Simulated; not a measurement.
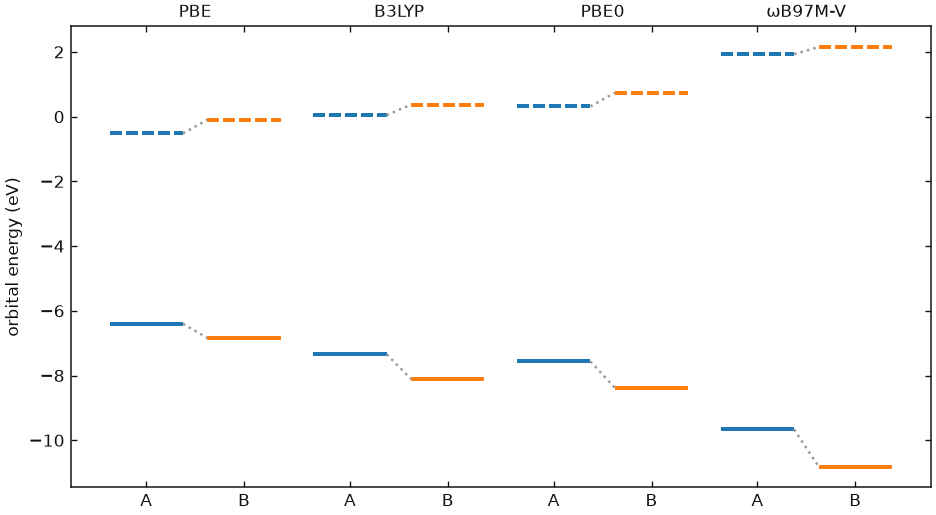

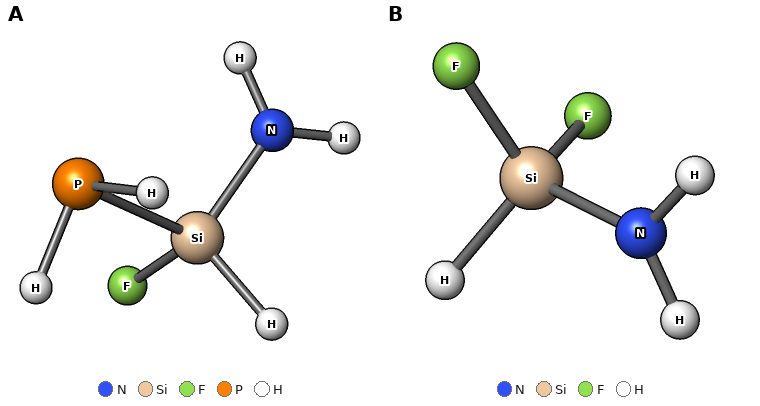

One change: A, SiPNH₅F (SMILES N[Si@H](F)P), becomes B, SiNH₃F₂ (SMILES N[SiH](F)F). PH₂ on Si is replaced by F. HOMO (solid) and LUMO (dashed) computed in def2-TZVPP at PBE0-D4/def2-TZVP geometries, both minima by their frequencies, gas phase. Empty levels above zero depend strongly on the basis.

Q: What does the change do to HOMO and LUMO?

A: PBE: the HOMO falls by 0.43 eV, the LUMO rises by 0.43 eV, and the separation goes from 5.88 to 6.74 eV. B3LYP: the HOMO falls by 0.77 eV, the LUMO rises by 0.33 eV, and the separation goes from 7.39 to 8.48 eV. PBE0: the HOMO falls by 0.82 eV, the LUMO rises by 0.42 eV, and the separation goes from 7.88 to 9.12 eV. ωB97M-V: the HOMO falls by 1.15 eV, the LUMO rises by 0.22 eV, and the separation goes from 11.59 to 12.96 eV.

Q: Do the functionals agree on the effect?

A: They agree on the direction for both levels; the HOMO shift lies between −1.15 and −0.43 eV and the LUMO shift between 0.22 and 0.43 eV, while the separations themselves differ by up to 6.2 eV between functionals.
